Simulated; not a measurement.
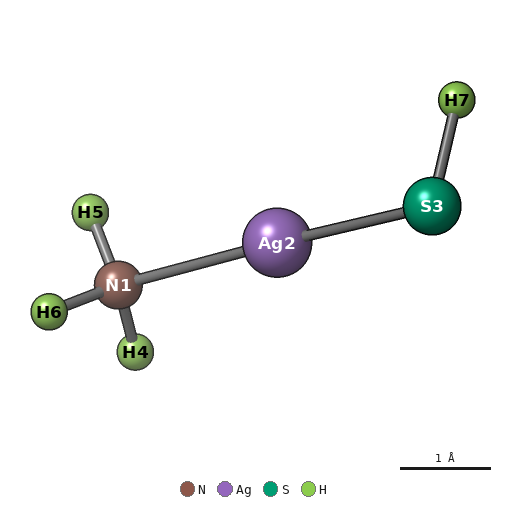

The picture comes from a calculation with the program.

The species is neutral and a spin singlet. Geometry: moved along internal coordinates away from the minimum.

Q: What is the geometry at S3?

A: S3 has 2 neighbours (Ag2 at 2.14, H7 at 1.34 Å); the arrangement is bent.

Q: What is the geometry at N1?

A: N1 has 4 neighbours (Ag2 at 2.18, H4 at 1.01, H5 at 1.01, H6 at 1.01 Å); the arrangement is tetrahedral.

Q: What is the geometry at Ag2?

A: Ag2 has 2 neighbours (N1 at 2.18, S3 at 2.14 Å); the arrangement is linear.

Cost: the run behind this (7 atoms in its input) took 1.4 s on 4 threads (processor not recorded). The program was a development build.
